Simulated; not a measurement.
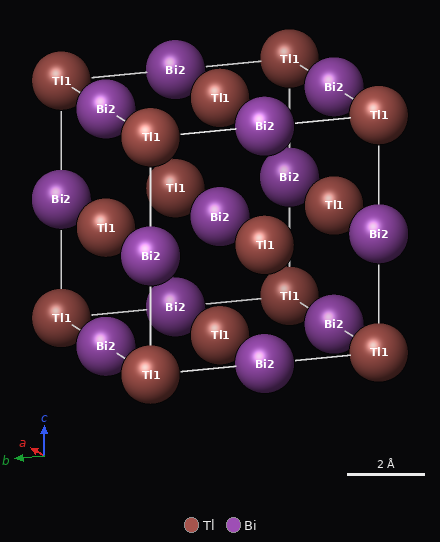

Fig. 1: The structure (spheres-only view of the cell 4 times as large as that of the calculation, set on its symmetry axes, seen at an oblique angle; atoms are numbered from 1 in the order of the input).

## TlBi: single-point calculation

System: TlBi (Fm-3m, 2 atoms in the cell).
Method: DFT, PBEsol, plane waves, PAW, no spin polarisation.

The structure was built on a prototype by a generator. The geometry comes from this level: r2SCAN. It belongs to a series of runs on one base structure; here: drawn settings. Figures and captions count atoms from 1; the log counts them from 0 in places.

### Input file
```yaml
crystal:
  lattice:
    - [0.0, 3.1894653807, 3.1894653807]
    - [3.1894653807, 0.0, 3.1894653807]
    - [3.1894653807, 3.1894653807, 0.0]
  atoms:
    - { symbol: Tl, position: [0.0, 0.0, 0.0] }
    - { symbol: Bi, position: [0.5, 0.5, 0.5] }
kpoints:
  mp_grid: { grid: [4, 4, 4] }
hamiltonian:
  xc: pbesol
scf:
  occupations: { method: fermi_dirac, width: 0.02 }
output:
  optics:
    e_range: [0, 20]
    de: 0.1
    sigma: 0.05
    scissors: 0
    scheme: gaussian
    drude_damping: 0.2
    bands: scf
    kdotp_interpolation: "off"
```

Launch command:
```bash
dft run input.yaml --threads 4 --pin off --max-ram 3686MiB --backend cpu --events-out ev --progress --plain --runs-dir out
```

### What the program printed
```
Engine: dft, aarch64-unknown-linux-gnu
Pseudopotentials: kind: paw
Pseudopotential: Tl, paw, valence charge 13, recommended cutoff 420 eV (normal), Tl.paw
Pseudopotential: Bi, paw, valence charge 15, recommended cutoff 420 eV (normal), Bi.paw
Functional definition: PBEsol
  exchange = pbesol_x
  correlation = pbesol_c
Crystal: 2 atoms, lattice volume = 64.891 Å³
Basis set: ecut = 420 eV, 1243 PW (Γ)
Bands: 18, of which v1, the nominal top of the filled ones, is band 14 counted from 1 (13 counted from 0)
Symmetry: 48 space group operations
Space group: Fm-3m (ITA 225), of the structure as read, at distance tolerance 4.0e-5 Å
k-points: 8 of 64
Non-local potential: Tl, projectors of the file, l = 0: 2, l = 1: 2, l = 2: 2, l = 3: 1
Non-local potential: Bi, projectors of the file, l = 0: 2, l = 1: 2, l = 2: 2, l = 3: 2
PAW form: soft (Blöchl's): semilocal exchange-correlation on the pseudo side does not see the compensation charge
PAW frozen core: Tl, regenerated for the run's functional, and the local potential with it (the file was generated under x = pbe(κ = 0.804, μ = 0.2195149727645171), c = pbe(β = 0.06672455060314922))
PAW frozen core: Bi, regenerated for the run's functional, and the local potential with it (the file was generated under x = pbe(κ = 0.804, μ = 0.2195149727645171), c = pbe(β = 0.06672455060314922))
PAW one-centre angular grid: Tl, 590 points (default); XC on 64 Gauss nodes
PAW one-centre angular grid: Bi, 590 points (default); XC on 64 Gauss nodes
Initial density: superposition of atomic densities (neutral atoms: chi_scale 0, normalization atom), corrected by the library's trained network
Initial wavefunctions: pseudopotential atomic-orbital guess
Functional: x = pbesol(κ = 0.804, μ = 0.12345679012345678), c = pbesol(β = 0.046)
SCF iter   1: F=—  HF=-23537.261125 eV  |F-HF|=—  |Δ(HF+E_count)|=         —  Δρ=3.04e-3  dr2=5.48e-3  ethr=1.77e-3  ⟨swp⟩=6.2  Hψ=708  notcnv=0
preconditioner: auto → none  [insulator: Δε(μ)=0.233 eV  Ē_g=17.232 eV  σ=0.020 eV  W_gap=0.88  n_scr=14 (ndim 8)  ℏωp=24.4 eV  f_vac=0.001  D(μ)=2.74/eV (n_scr^D=14)  ε∞_Penn≈3.0]
SCF iter   2: F=—  HF=-23537.258005 eV  |F-HF|=—  |Δ(HF+E_count)|=   3.12e-3  Δρ=9.02e-4  dr2=3.31e-4  ethr=1.96e-5  ⟨swp⟩=2.1  Hψ=313  notcnv=0
SCF iter   3: F=—  HF=-23537.258055 eV  |F-HF|=—  |Δ(HF+E_count)|=   4.99e-5  Δρ=1.95e-4  dr2=1.36e-5  ethr=1.18e-6  ⟨swp⟩=2.6  Hψ=245  notcnv=0
SCF iter   4: F=—  HF=-23537.258068 eV  |F-HF|=—  |Δ(HF+E_count)|=   1.33e-5  Δρ=6.89e-5  dr2=3.20e-6  ethr=4.87e-8  ⟨swp⟩=2.0  Hψ=252  notcnv=0
SCF iter   5: F=—  HF=-23537.257992 eV  |F-HF|=—  |Δ(HF+E_count)|=   7.60e-5  Δρ=1.75e-5  dr2=1.45e-7  ethr=1.14e-8  ⟨swp⟩=2.6  Hψ=251  notcnv=0
SCF iter   6: F=—  HF=-23537.258012 eV  |F-HF|=—  |Δ(HF+E_count)|=   1.98e-5  Δρ=1.44e-5  dr2=1.47e-7  ethr=5.17e-10  ⟨swp⟩=2.0  Hψ=257  notcnv=0
SCF iter   7: F=—  HF=-23537.258012 eV  |F-HF|=—  |Δ(HF+E_count)|=   6.09e-8  Δρ=3.77e-6  dr2=9.59e-9  ethr=5.17e-10  ⟨swp⟩=2.1  Hψ=249  notcnv=0
SCF iter   8: F=—  HF=-23537.258012 eV  |F-HF|=—  |Δ(HF+E_count)|=   4.21e-9  Δρ=4.99e-7  dr2=1.42e-10  ethr=3.42e-11  ⟨swp⟩=2.0  Hψ=254  notcnv=0
SCF iter   9: F=-23537.258012 eV  HF=-23537.258012 eV  |F-HF|=1.09e-11  |Δ(HF+E_count)|=  6.18e-11  Δρ=5.63e-8  dr2=1.32e-12  ethr=1.00e-12  ⟨swp⟩=2.6  Hψ=466  notcnv=0
SCF 1 converged in 9 iterations: F = -23537.258012 eV  dr2 = 1.32e-12
  greatest PAW one-centre occupation: 0.988 electrons in one spin orbital (limit 2), on the Bi atom at site 1 (counted from 0), in its partial waves of l = 2
```

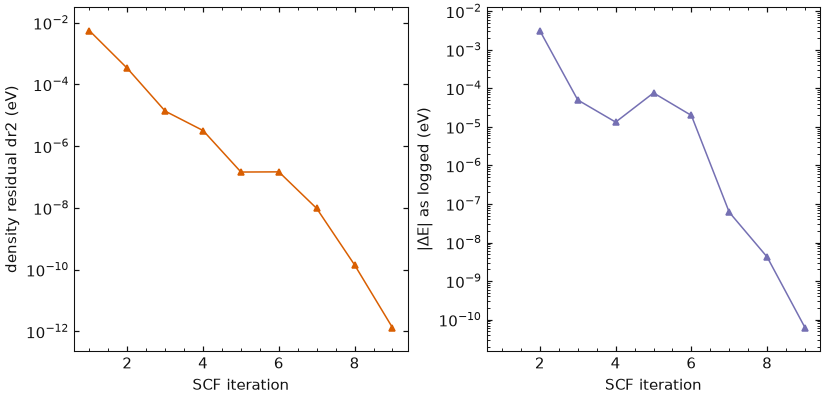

Fig. 2: Convergence of the self-consistent field: density residual dr2 and size of the energy change against the SCF iteration. The residual falls almost steadily, with no more than small rises.

```
SCF converged after 9 iterations
Free energy (F): -23537.258012 eV
Harris-Foulkes:  -23537.258012 eV  (|F-HF|=1.09e-11)
Internal energy: -23537.254172 eV  (E = F + TS)
E sigma→0 (E₀):  -23537.256092 eV
Entropy (-TS):   -0.003839 eV (-1.920 meV/atom)
Fermi energy:    9.597649 eV
--- Per-component energies (eV) ---
  E_band       = -113.793841
  E_kinetic    = 636.338995
  E_local      = -2476.133357  (includes V_loc(G=0)·N_el)
  E_nonlocal   = 880.567065
  E_hartree    = 846.566398
  E_xc         = -378.330842
  E_vxc        = -285.557540  (∫ρ·V_xc dr)
  E_paw        = -20527.800033  (= ΣΔE_a)
  E_vpaw       = -562.141339  (= ΣTr[D̂ρ^β])
  E_aug_tail   = -0.000430  (compensation charges beyond the density's cutoff)
  E_ewald      = -2518.589984
  E_core_change = 0.128017  (= ΣΔE_core)
  E_smearing   = -0.003839  (= −TS)
  E_closure    = 0.000000  (closes the sum)
  Σ components = -23537.258012   (vs F -23537.258012, Δ=0.00e0)
--- Band table (eV; the first three rows and the last of 8) ---
  k-point 0: bands = ["-13.2596", "-13.2596", "-13.2402", "-13.2402", "-13.2402", "-2.5706", "-1.7405", "-1.7405", "-1.7107", "-1.7107", "-1.7107", "6.0831", "9.4059", "9.4059", "9.4059", "15.0850", "15.0850", "15.0850"]
  k-point 1: bands = ["-13.2574", "-13.2574", "-13.2385", "-13.2361", "-13.2361", "-2.0682", "-1.7862", "-1.7862", "-1.7135", "-1.6901", "-1.6901", "4.1186", "9.6368", "9.6368", "10.4675", "12.8107", "13.3877", "13.3877"]
  k-point 2: bands = ["-13.2558", "-13.2558", "-13.2368", "-13.2314", "-13.2314", "-1.8333", "-1.8333", "-1.7338", "-1.6673", "-1.6673", "-1.3045", "2.4575", "10.0487", "10.0487", "10.9850", "11.4655", "12.0849", "12.0849"]
  k-point 7: bands = ["-13.2625", "-13.2532", "-13.2354", "-13.2354", "-13.2265", "-2.3916", "-1.7835", "-1.6995", "-1.6995", "-1.6384", "-0.1863", "3.5189", "6.2662", "6.2662", "10.9540", "12.4612", "15.8035", "15.8035"]
```

### Key numbers

| quantity | value |
| --- | --- |
| outcome | converged |
| space group (tolerance 0.01 Å) | Fm-3m (225) |
| electrons treated | 28 |
| free energy | −23537.2580 eV |
| Fermi energy | 9.598 eV |
| band gap | none (metallic) |
| hardware | 4 threads of Arm Neoverse V2, 24 GiB of memory available, shared host |
| wall time | 0.79 s (CPU time 2.5 s) |
| peak memory | 0.32 GiB |

### Notes

Settings chosen away from the usual ones: drawn settings. The program warns: the optical spectrum is taken on partly filled bands. Spin–orbit coupling is left out, which matters for Bi and Tl.
